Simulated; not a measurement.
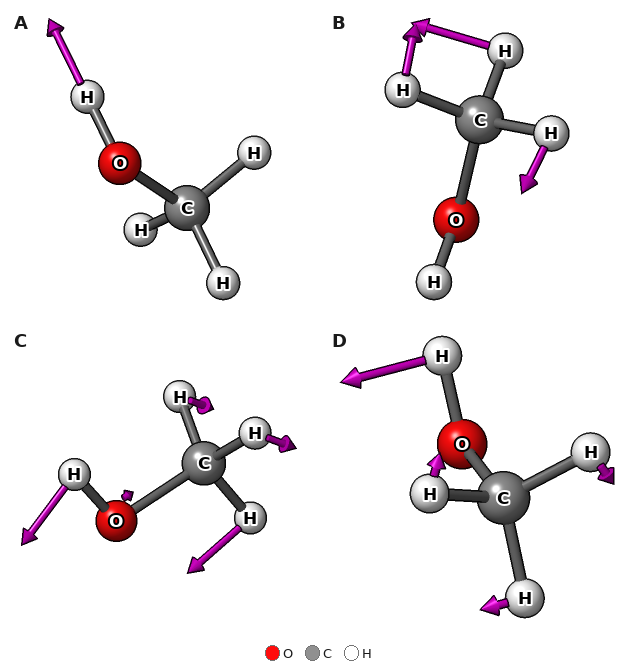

4 normal modes of one molecule or complex, as arrows. Harmonic vibrations computed with RKS PBE0-D4/def2-TZVP at a stationary point of the same level.

Question: Match the panels to the wavenumbers 307 cm⁻¹, 1064 cm⁻¹, 1490 cm⁻¹, 3879 cm⁻¹.

Answer: A: 3879 cm⁻¹, O–H stretching
B: 1490 cm⁻¹, H–C–H bending
C: 1064 cm⁻¹
D: 307 cm⁻¹, a torsion or out-of-plane motion in which bond lengths and bond angles hardly change

Cost: the PBE0-D4/def2-TZVP vibrational analysis behind this (6 atoms in its input) took 12 s on 4 threads of Arm Neoverse V1. The host was shared with other jobs. The program was a development build.
